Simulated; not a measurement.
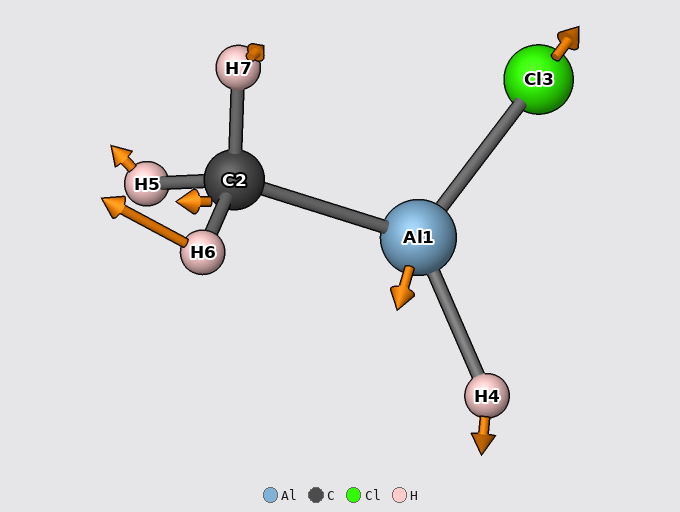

The arrows show one normal mode. Harmonic vibrations computed with RKS PBE0-D4/def2-TZVP at a stationary point of the same level.

Q: What kind of motion is it?

A: Mostly Al–Cl stretching.

Q: At what wavenumber does it lie?

A: 493 cm⁻¹; it is mode 4 of 15 counted from the lowest.

The PBE0-D4/def2-TZVP vibrational analysis behind this (7 atoms in its input) took 30 s (wall time) on 4 threads of Arm Neoverse V1. The host was shared, and the program was a development build.
